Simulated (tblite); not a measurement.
Run report: C5H15OPSi, geometry relaxation

System: C5H15OPSi, SMILES CC(C)P(CO)C[SiH3].
Method: GFN2-xTB geometry optimisation, gas phase (tblite 0.8.0).

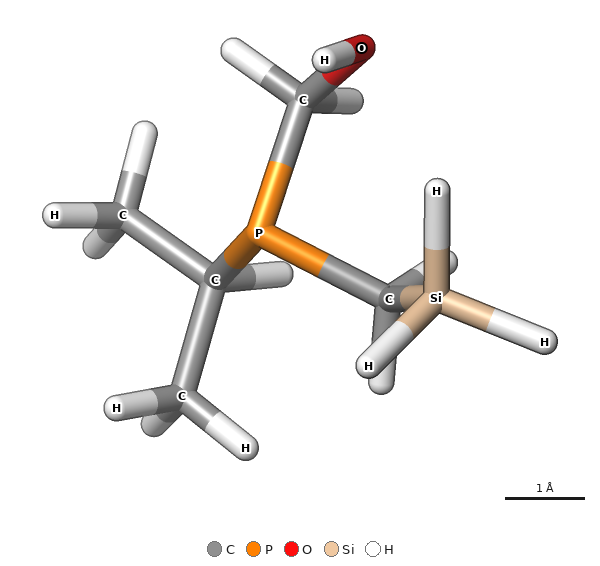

The starting structure (stick view, seen at a tilt). Bond lengths as drawn: C–C 1.51 to 1.54 Å, C–H 1.08 to 1.11 Å, C–O 1.42 Å, C–P 1.83 to 1.88 Å, C–Si 1.87 Å, H–O 0.97 Å and H–Si 1.48 to 1.49 Å.

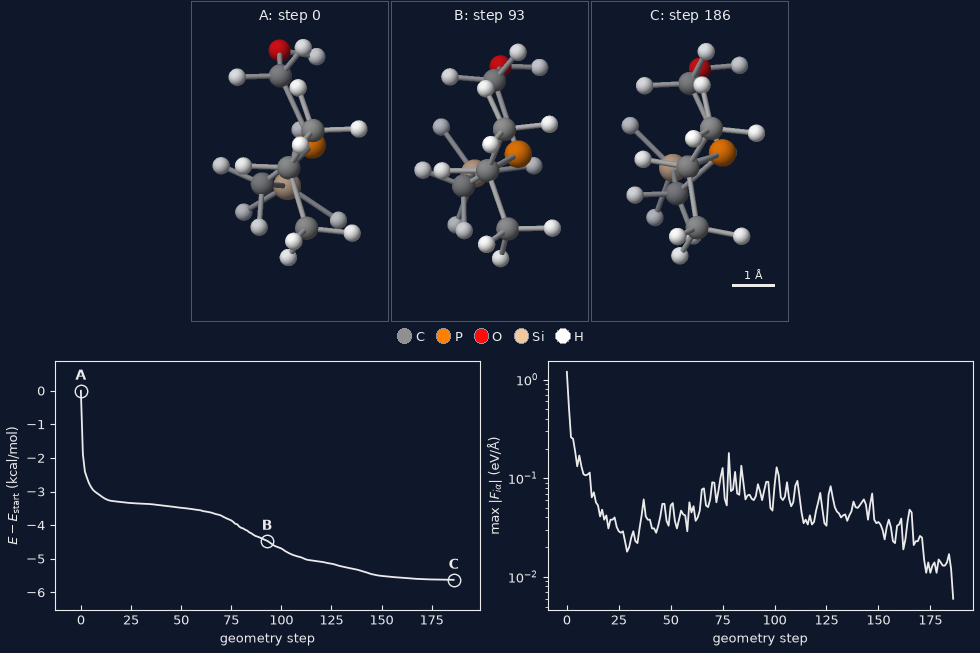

Frames of the relaxation (ball-and-stick view, seen at an oblique angle) above the curves, on which the letters mark them (steps are counted from 0).

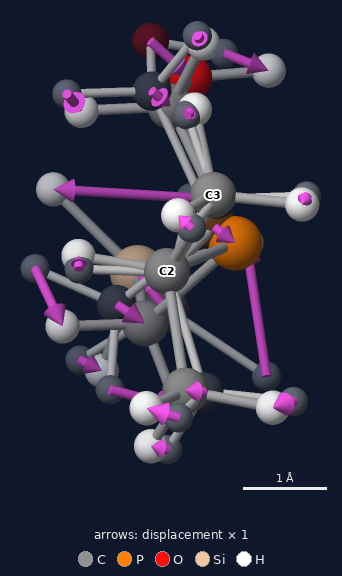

Start (faint) and end (solid) with the displacements as pink arrows, at true length (ball-and-stick view, seen at an oblique angle). The two geometries are laid on each other by the best rigid fit. The atom that moves furthest after the best rigid fit is H23 (1.72 Å). Largest moves by element: H 1.72 Å, O 0.70 Å, Si 0.55 Å, C 0.42 Å, P 0.33 Å. Among the contacts that change: C7–Si8 1.868 → 1.915 Å, P4–C5 1.830 → 1.875 Å, Si8–H21 1.488 → 1.461 Å, C1–H10 1.105 → 1.089 Å. Among the angles that change: H21–Si8–H23 107.5° → 114.9°, P4–C5–O6 115.5° → 109.3°, C7–Si8–H22 109.4° → 103.4°. The energy falls by 5.63 kcal/mol in 186 geometry steps. Largest force component: 1.2 eV/Å at the start, 0.006 eV/Å at the end. (Atoms are counted from 1 in the order of the input.)

The input and output of the run follow.

Input:
```
{"job": {"kind": "relax", "xc": "GFN2-xTB", "basis": "xTB"}, "charge": 0, "multiplicity": 1}
C     -2.016600    -1.209500     0.813800
C     -1.466300    -0.188800    -0.195600
C     -2.456700     0.946000    -0.351200
P      0.202000     0.451200     0.376900
C      0.652700     1.498800    -1.054000
O      2.000400     1.928400    -1.094100
C      1.271600    -1.029300     0.028000
Si     2.903700    -0.892700     0.926900
H     -2.148600    -0.768300     1.811100
H     -3.008700    -1.570900     0.487600
H     -1.381700    -2.084900     0.919300
H     -1.335600    -0.693300    -1.152800
H     -2.163400     1.649800    -1.128900
H     -3.444000     0.558700    -0.646700
H     -2.596500     1.528900     0.574600
H      0.030800     2.402700    -1.045200
H      0.458000     0.974700    -1.995700
H      2.201300     2.222500    -0.186800
H      1.419200    -1.141800    -1.040800
H      0.780600    -1.940700     0.387300
H      2.698800    -0.994000     2.397600
H      3.787700    -2.012700     0.517600
H      3.606600     0.392000     0.661400
```

The first line tells a small driver script what to run in tblite; the rest is the geometry in Å.

Launch command:
```bash
OMP_NUM_THREADS=1 python <driver script> task.json out
```

Log:
```
step      E/eV     max force
  0    -724.98767    1.377
  1    -725.06951    0.552
  2    -725.09194    0.308
  3    -725.09973    0.258
  4    -725.10671    0.219
  5    -725.11160    0.180
  6    -725.11541    0.188
  7    -725.11786    0.154
  8    -725.11971    0.127
  9    -725.12152    0.123
 10    -725.12349    0.119
 11    -725.12532    0.131
 12    -725.12687    0.090
 13    -725.12814    0.104
 14    -725.12910    0.065
 15    -725.12971    0.056
 16    -725.13008    0.046
 17    -725.13037    0.061
 18    -725.13068    0.051
 19    -725.13098    0.043
 20    -725.13127    0.034
 21    -725.13158    0.048
 22    -725.13190    0.054
 23    -725.13219    0.043
 24    -725.13241    0.035
 25    -725.13260    0.030
 26    -725.13278    0.035
 27    -725.13295    0.034
 28    -725.13309    0.027
 29    -725.13320    0.022
 30    -725.13331    0.030
 31    -725.13346    0.032
 32    -725.13360    0.036
 33    -725.13372    0.026
 34    -725.13385    0.030
 35    -725.13402    0.040
 36    -725.13429    0.051
 37    -725.13464    0.066
 38    -725.13497    0.044
 39    -725.13527    0.040
 40    -725.13556    0.042
 41    -725.13585    0.043
 42    -725.13617    0.043
 43    -725.13647    0.031
 44    -725.13673    0.036
 45    -725.13704    0.042
 46    -725.13740    0.056
 47    -725.13778    0.055
 48    -725.13814    0.037
 49    -725.13843    0.034
 50    -725.13868    0.053
 51    -725.13898    0.056
 52    -725.13927    0.037
 53    -725.13955    0.033
 54    -725.13986    0.041
 55    -725.14024    0.049
 56    -725.14065    0.046
 57    -725.14105    0.050
 58    -725.14136    0.040
 59    -725.14170    0.063
 60    -725.14212    0.057
 61    -725.14308    0.057
 62    -725.14337    0.044
 63    -725.14382    0.049
 64    -725.14417    0.054
 65    -725.14485    0.078
 66    -725.14573    0.080
 67    -725.14659    0.056
 68    -725.14725    0.056
 69    -725.14786    0.070
 70    -725.14875    0.093
 71    -725.15023    0.097
 72    -725.15154    0.072
 73    -725.15274    0.100
 74    -725.15388    0.104
 75    -725.15492    0.152
 76    -725.15687    0.078
 77    -725.15934    0.068
 78    -725.15997    0.199
 79    -725.16298    0.075
 80    -725.16457    0.081
 81    -725.16540    0.137
 82    -725.16707    0.077
 83    -725.16817    0.071
 84    -725.17034    0.135
 85    -725.17153    0.091
 86    -725.17339    0.086
 87    -725.17495    0.093
 88    -725.17586    0.095
 89    -725.17677    0.077
 90    -725.17797    0.065
 91    -725.17926    0.078
 92    -725.18031    0.099
 93    -725.18141    0.093
 94    -725.18308    0.078
 95    -725.18501    0.098
 96    -725.18687    0.112
 97    -725.18825    0.101
 98    -725.18928    0.063
 99    -725.19017    0.059
100    -725.19120    0.101
101    -725.19285    0.151
102    -725.19471    0.130
103    -725.19617    0.088
104    -725.19751    0.072
105    -725.19861    0.067
106    -725.19978    0.095
107    -725.20051    0.065
108    -725.20141    0.065
109    -725.20201    0.059
110    -725.20276    0.086
111    -725.20385    0.108
112    -725.20502    0.083
113    -725.20583    0.053
114    -725.20629    0.041
115    -725.20662    0.044
116    -725.20696    0.042
117    -725.20730    0.042
118    -725.20759    0.036
119    -725.20786    0.038
120    -725.20824    0.050
121    -725.20880    0.057
122    -725.20944    0.071
123    -725.21000    0.050
124    -725.21043    0.039
125    -725.21083    0.043
126    -725.21135    0.068
127    -725.21208    0.083
128    -725.21293    0.068
129    -725.21371    0.056
130    -725.21434    0.046
131    -725.21487    0.048
132    -725.21538    0.041
133    -725.21593    0.053
134    -725.21653    0.052
135    -725.21706    0.041
136    -725.21754    0.048
137    -725.21802    0.048
138    -725.21866    0.060
139    -725.21943    0.052
140    -725.22019    0.055
141    -725.22088    0.061
142    -725.22168    0.068
143    -725.22253    0.075
144    -725.22349    0.063
145    -725.22428    0.051
146    -725.22486    0.062
147    -725.22539    0.071
148    -725.22591    0.044
149    -725.22631    0.041
150    -725.22662    0.046
151    -725.22689    0.040
152    -725.22716    0.033
153    -725.22740    0.029
154    -725.22764    0.035
155    -725.22789    0.042
156    -725.22815    0.038
157    -725.22836    0.032
158    -725.22856    0.027
159    -725.22878    0.039
160    -725.22903    0.037
161    -725.22924    0.043
162    -725.22939    0.023
163    -725.22952    0.028
164    -725.22968    0.039
165    -725.22991    0.053
166    -725.23018    0.052
167    -725.23038    0.025
168    -725.23051    0.027
169    -725.23062    0.026
170    -725.23076    0.031
171    -725.23092    0.033
172    -725.23104    0.018
173    -725.23111    0.015
174    -725.23115    0.017
175    -725.23119    0.016
176    -725.23123    0.014
177    -725.23127    0.015
178    -725.23132    0.015
179    -725.23138    0.019
180    -725.23144    0.017
181    -725.23150    0.016
182    -725.23156    0.015
183    -725.23161    0.015
184    -725.23165    0.017
185    -725.23167    0.012
186    -725.23169    0.007
```

Trajectory as extended XYZ (Å, eV, eV/Å), 5 of the 187 frames kept, from step=0 to step=186:
```
23
Properties=species:S:1:pos:R:3:forces:R:3 step=0 energy=-724.98767
C    -2.0166   -1.2095    0.8138   -0.4670   0.0210   0.0950
C    -1.4663   -0.1888   -0.1956   -0.1020  -0.2820   0.3650
C    -2.4567    0.9460   -0.3512   -0.7050   0.5270  -0.0340
P     0.2020    0.4512    0.3769    0.0310  -0.4450   1.1630
C     0.6527    1.4988   -1.0540    0.2090   0.5250  -0.9920
O     2.0004    1.9284   -1.0941   -0.1340  -0.2960   0.7900
C     1.2716   -1.0293    0.0280   -0.5650  -0.1590  -0.1920
Si    2.9037   -0.8927    0.9269    1.1990   0.2110   0.6440
H    -2.1486   -0.7683    1.8111    0.1250   0.0010  -0.3300
H    -3.0087   -1.5709    0.4876    0.4100   0.2030   0.0570
H    -1.3817   -2.0849    0.9193    0.1250   0.0430  -0.0470
H    -1.3356   -0.6933   -1.1528    0.0430  -0.0960  -0.2730
H    -2.1634    1.6498   -1.1289    0.1260  -0.0380  -0.0150
H    -3.4440    0.5587   -0.6467    0.2770   0.0230   0.1600
H    -2.5965    1.5289    0.5746    0.1780  -0.3780  -0.2480
H     0.0308    2.4027   -1.0452   -0.3140   0.0550   0.0650
H     0.4580    0.9747   -1.9957    0.0660  -0.0520  -0.1240
H     2.2013    2.2225   -0.1868    0.1420  -0.0020  -0.4630
H     1.4192   -1.1418   -1.0408   -0.0280   0.0330  -0.2640
H     0.7806   -1.9407    0.3873   -0.1170   0.2100  -0.0350
H     2.6988   -0.9940    2.3976   -0.0500   0.0480  -0.3930
H     3.7877   -2.0127    0.5176   -0.2260   0.2130   0.0310
H     3.6066    0.3920    0.6614   -0.2240  -0.3650   0.0390
23
Properties=species:S:1:pos:R:3:forces:R:3 step=46 energy=-725.13740
C    -2.0518   -1.2179    0.8019    0.0110  -0.0120  -0.0010
C    -1.4641   -0.2080   -0.1792    0.0040   0.0030  -0.0020
C    -2.4574    0.9314   -0.3872    0.0030   0.0070  -0.0060
P     0.1766    0.4426    0.4880   -0.0020  -0.0110   0.0070
C     0.6301    1.5178   -0.9866    0.0050  -0.0050  -0.0050
O     2.0007    1.8288   -0.9956    0.0220  -0.0090  -0.0330
C     1.2592   -1.0008    0.0541    0.0030   0.0090   0.0090
Si    2.9659   -0.9040    0.8995   -0.0140   0.0060  -0.0230
H    -2.2565   -0.7389    1.7577    0.0020   0.0010  -0.0050
H    -2.9847   -1.6214    0.4109   -0.0050  -0.0080   0.0120
H    -1.3712   -2.0483    0.9758    0.0120  -0.0160   0.0140
H    -1.2654   -0.7050   -1.1388   -0.0220  -0.0100   0.0020
H    -2.1398    1.5959   -1.1865   -0.0050   0.0160  -0.0110
H    -3.4355    0.5283   -0.6463   -0.0040   0.0100  -0.0180
H    -2.5618    1.5121    0.5277    0.0050   0.0050   0.0040
H     0.0250    2.4352   -0.9773   -0.0170   0.0020   0.0200
H     0.4327    0.9768   -1.9176    0.0020  -0.0100  -0.0170
H     2.1975    2.3853   -0.2353    0.0070   0.0060   0.0550
H     1.3568   -1.0628   -1.0316   -0.0090  -0.0130   0.0190
H     0.7544   -1.9032    0.4043    0.0120   0.0080  -0.0120
H     2.7544   -0.8859    2.3493   -0.0090   0.0190   0.0060
H     3.7151   -2.1100    0.5326   -0.0110  -0.0180  -0.0090
H     3.7150    0.2789    0.4902    0.0100   0.0200  -0.0050
23
Properties=species:S:1:pos:R:3:forces:R:3 step=93 energy=-725.18141
C    -2.1580   -1.2017    0.8138   -0.0420  -0.0440   0.0000
C    -1.4973   -0.2611   -0.1939   -0.0190  -0.0450   0.0280
C    -2.4550    0.8696   -0.5543    0.0320   0.0060   0.0140
P     0.1031    0.3380    0.6006   -0.0270   0.0000   0.0260
C     0.7102    1.5555   -0.6850    0.0000  -0.0410  -0.0020
O     2.0683    1.8394   -0.4379   -0.0020   0.0710   0.0600
C     1.1972   -1.0501    0.0682    0.0280  -0.0270   0.0130
Si    3.0282   -0.7820    0.5434    0.0150   0.0080   0.0100
H    -2.5147   -0.6354    1.6723    0.0180   0.0020   0.0030
H    -3.0050   -1.7186    0.3686   -0.0630   0.0140  -0.0490
H    -1.4617   -1.9573    1.1746    0.0390   0.0240  -0.0210
H    -1.2410   -0.8215   -1.1030   -0.0010  -0.0010   0.0040
H    -2.0662    1.4739   -1.3703    0.0130   0.0070  -0.0200
H    -3.4145    0.4531   -0.8620    0.0280   0.0330   0.0020
H    -2.6224    1.5171    0.3041   -0.0120  -0.0020   0.0240
H     0.1008    2.4708   -0.6638    0.0460  -0.0160  -0.0250
H     0.6680    1.1128   -1.6848   -0.0330   0.0390  -0.0220
H     2.1439    2.2692    0.4235   -0.0100  -0.0420  -0.0740
H     1.1052   -1.1927   -1.0110   -0.0370   0.0180  -0.0010
H     0.8187   -1.9525    0.5503    0.0440  -0.0100   0.0460
H     3.1372    0.0712    1.7281   -0.0270   0.0120   0.0090
H     3.5379   -2.1164    0.8952    0.0280   0.0110  -0.0110
H     3.8124   -0.2543   -0.5666   -0.0180  -0.0150  -0.0150
23
Properties=species:S:1:pos:R:3:forces:R:3 step=140 energy=-725.22019
C    -2.2113   -1.2714    0.6481    0.0020   0.0040   0.0030
C    -1.5104   -0.2262   -0.2153    0.0200  -0.0070   0.0000
C    -2.4509    0.9443   -0.4921    0.0240   0.0110   0.0040
P     0.0490    0.3595    0.6735    0.0000  -0.0420   0.0060
C     0.7286    1.4663   -0.6772   -0.0030   0.0120  -0.0150
O     2.0881    1.7365   -0.4324    0.0060  -0.0030   0.0100
C     1.1812   -1.0603    0.3315   -0.0170   0.0080  -0.0020
Si    3.0530   -0.6692    0.4588   -0.0250  -0.0070   0.0090
H    -2.5008   -0.8395    1.6037    0.0130   0.0260   0.0290
H    -3.1118   -1.6308    0.1531   -0.0040  -0.0280  -0.0260
H    -1.5619   -2.1226    0.8411    0.0180  -0.0070  -0.0080
H    -1.2130   -0.6847   -1.1677    0.0050  -0.0180  -0.0130
H    -2.0405    1.6083   -1.2485    0.0300   0.0380   0.0030
H    -3.4135    0.5835   -0.8531    0.0200  -0.0350   0.0230
H    -2.6199    1.5155    0.4187   -0.0210   0.0090   0.0120
H     0.1579    2.4021   -0.7321   -0.0400   0.0150  -0.0070
H     0.6769    0.9615   -1.6460    0.0300  -0.0040  -0.0270
H     2.1583    2.2205    0.3975    0.0140   0.0280  -0.0030
H     0.9678   -1.4560   -0.6642   -0.0500  -0.0220   0.0080
H     0.9401   -1.8386    1.0584   -0.0090   0.0120  -0.0110
H     3.3309    0.2878    1.5275   -0.0040   0.0100   0.0330
H     3.6660   -1.9498    0.8544   -0.0160  -0.0090   0.0100
H     3.6314   -0.3100   -0.8273    0.0090   0.0100  -0.0390
23
Properties=species:S:1:pos:R:3:forces:R:3 step=186 energy=-725.23169
C    -2.1526   -1.2963    0.5800   -0.0010   0.0010  -0.0010
C    -1.5002   -0.1813   -0.2323    0.0000   0.0000  -0.0010
C    -2.4818    0.9712   -0.4269   -0.0010  -0.0030   0.0010
P     0.0459    0.4209    0.6595   -0.0010   0.0050   0.0010
C     0.7786    1.4334   -0.7379   -0.0020   0.0010  -0.0010
O     2.1081    1.7728   -0.4204    0.0000   0.0010  -0.0030
C     1.1388   -1.0479    0.4354   -0.0050   0.0020  -0.0010
Si    3.0191   -0.6827    0.4431   -0.0040   0.0010   0.0000
H    -2.4331   -0.9290    1.5658    0.0000   0.0010   0.0030
H    -3.0507   -1.6546    0.0788   -0.0040  -0.0010  -0.0010
H    -1.4748   -2.1378    0.7079    0.0040   0.0000  -0.0010
H    -1.2010   -0.5756   -1.2133   -0.0010   0.0020  -0.0020
H    -2.0679    1.7391   -1.0771   -0.0010  -0.0040   0.0060
H    -3.4044    0.6066   -0.8768    0.0010   0.0000  -0.0010
H    -2.7259    1.4245    0.5325    0.0020  -0.0020  -0.0020
H     0.1812    2.3375   -0.9175    0.0030  -0.0020  -0.0010
H     0.8211    0.8460   -1.6600   -0.0020   0.0030   0.0010
H     2.1057    2.3156    0.3761    0.0040   0.0010   0.0000
H     0.8653   -1.5589   -0.4910    0.0000  -0.0020  -0.0060
H     0.9208   -1.7272    1.2622   -0.0030  -0.0020   0.0020
H     3.3625    0.2712    1.4956    0.0020   0.0020   0.0020
H     3.6180   -1.9792    0.8074    0.0050  -0.0030   0.0030
H     3.5227   -0.3415   -0.8810    0.0010  -0.0010   0.0000
```

Summary:

```tsv
quantity	value
outcome	converged
total energy	−725.2317 eV
hardware	1 CPU thread, shared host
peak memory	0.18 GiB
```
